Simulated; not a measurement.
Input

```
crystal:
  periodic: [false, false, false]
  atoms:
    - { symbol: Ga, position_ang: [0.0, 0.0, 0.0] }
    - { symbol: "N", position_ang: [0.0, 0.0, 2.28] }
    - { symbol: H, position_ang: [-0.877, -0.2713, 2.81] }
    - { symbol: H, position_ang: [0.877, 0.2713, 2.81] }
    - { symbol: H, position_ang: [1.3596, 0.0, -0.785] }
    - { symbol: H, position_ang: [-1.3596, 0.0, -0.785] }
    - { symbol: O, position_ang: [-0.2614, 1.9661, 0.659] }
    - { symbol: Al, position_ang: [-1.7621, 2.9084, 0.4905] }
    - { symbol: H, position_ang: [-3.0146, 2.2666, -0.1825] }
    - { symbol: H, position_ang: [-1.8248, 4.3759, 1.0157] }
    - { symbol: H, position_ang: [-0.1679, 1.2627, 1.8185] }
basis:
  gaussian: { orbitals: def2-SVP }
hamiltonian:
  xc: pbe
relax:
  f_tol: 0.15
  max_steps: 25
  restrain:
    - { distance: [0, 6], at: 2.99, k: 30.0 }
    - { distance: [10, 1], at: 2.26, k: 30.0 }
    - { distance: [0, 1], at: 1.93, k: 30.0 }
    - { distance: [10, 6], at: 1.01, k: 30.0 }
output:
  orbitals: {}
```

Command:

```sh
dft run input.yaml --threads 2 --pin off --max-ram 3072MiB --backend cpu --events-out ev --progress --plain --runs-dir out
```

The fields are those of the run's last geometry, not of the input's.

Not at a stationary point (largest force 0.9 eV/Å).

All numbers below come from an electronic-structure code, RKS PBE/def2-SVP.

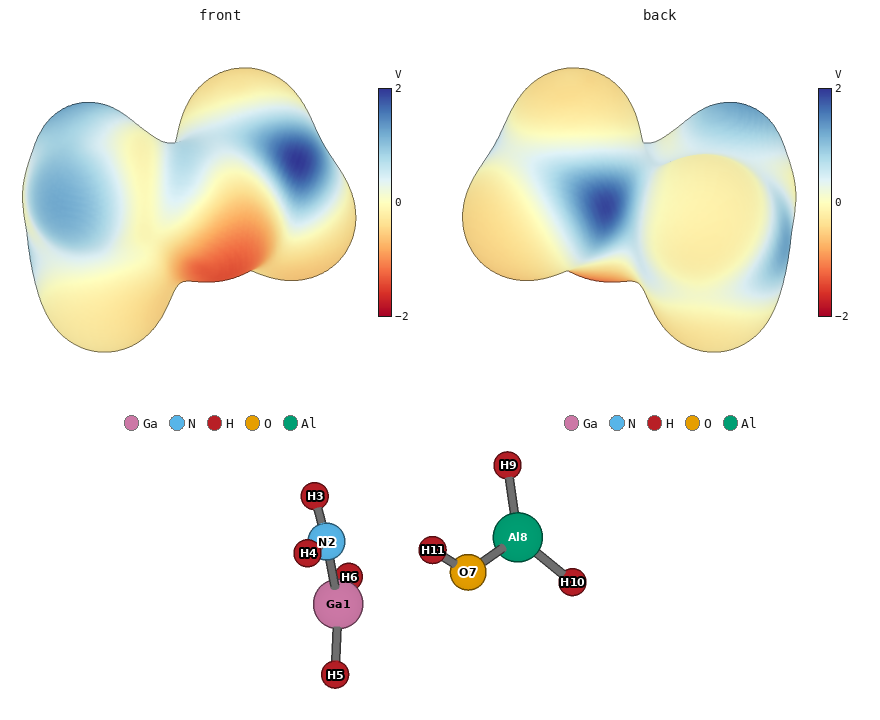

GaH$_{4}$N···AlH$_{3}$O. The electrostatic potential painted on the density surface at 0.001 e/bohr³, seen from the front and from behind; the colour scale runs from red (negative) to blue (positive). The bare structure is drawn below in the same view.

Question: Which sites attract a positive test charge, and which a negative one?

Answer: A positive charge is drawn to the negative regions and a negative charge to the positive ones. The most negative region (about −1.3 V, or −30 kcal/mol for a unit charge) lies over O7, the most positive (about +1.9 V, or +44 kcal/mol for a unit charge) over Al8. O7 is a likely acceptor of a hydrogen bond.

The PBE/def2-SVP relaxation behind this (11 atoms in its input) took 43 s of wall time on 2 threads of Arm Neoverse V1, with a peak memory of 0.16 GiB. The host was shared, so the time is rough. The program was a development build.
